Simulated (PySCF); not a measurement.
C3H7AlN2 (SMILES C=[N][AlH2-][N+]#CC)

```yaml
atoms:
  - { symbol: C, position_ang: [-2.8936, 0.4608, -0.3881] }
  - { symbol: N, position_ang: [-1.9501, -0.3362, -0.5364] }
  - { symbol: Al, position_ang: [-0.7574, -1.6577, -0.7493] }
  - { symbol: N, position_ang: [0.8476, -0.4636, -0.8035] }
  - { symbol: C, position_ang: [1.5957, 0.2190, -0.2672] }
  - { symbol: C, position_ang: [2.5361, 1.0706, 0.3808] }
  - { symbol: H, position_ang: [-3.0286, 1.0577, 0.5250] }
  - { symbol: H, position_ang: [-3.6548, 0.6368, -1.1593] }
  - { symbol: H, position_ang: [-0.6981, -2.4424, -2.0845] }
  - { symbol: H, position_ang: [-0.3254, -2.4066, 0.5549] }
  - { symbol: H, position_ang: [3.0270, 1.7089, -0.3539] }
  - { symbol: H, position_ang: [2.0144, 1.6898, 1.1104] }
  - { symbol: H, position_ang: [3.2829, 0.4632, 0.8922] }
```

Geometry: GFN2-xTB.

The calculation used PBE0/pcSseg-1, SCF density, gas phase, non-relativistic (PySCF 2.14.0).

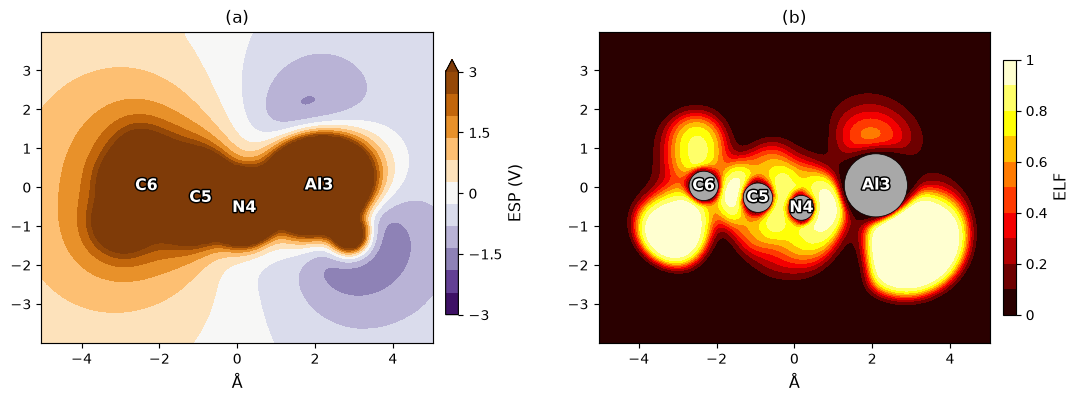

Figure 1. (a) molecular electrostatic potential; (b) electron localisation function on the plane of atoms Al3, N4 and C5. Grey discs cover the atomic cores in the ELF map.

Q: What does the map show?

A:
- The section cuts through Al, N and C sites.
- C–N (1.15 Å): the ELF peaks at about 0.85 between the atoms (a short, multiple covalent bond).
- C–C (1.42 Å): the ELF peaks at about 0.95 between the atoms; localised, covalent bonding.
- Al–N (2.00 Å): the ELF peaks at about 0.95 in the valence shell of N, 0.7 Å from its nucleus, and is about 0.60 at the midpoint.
- In this plane, outside the dense part of the molecule, the potential is most negative (−1.7 V) near H9, which lies off the plane.

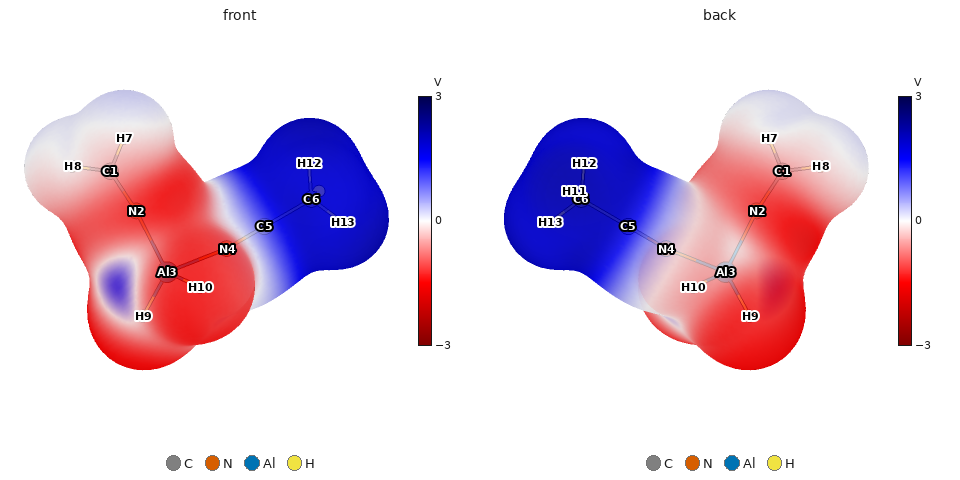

Figure 2. The electrostatic potential painted on the density surface at 0.002 e/bohr³, seen from the front and from behind; red is negative and blue positive.

Q: Where is the surface potential most negative and most positive?

A: The most negative region (about −1.6 V, or −37 kcal/mol for a unit charge) lies over N2 and H9, the most positive (about +2.2 V, or +51 kcal/mol for a unit charge) over H11 and H13.

Cost: the PBE0/pcSseg-1 NMR shielding run behind this (13 atoms in its input) took 34 s on one thread of Arm Neoverse N1, with a peak memory of 0.69 GiB. The host was shared, so the time is rough.
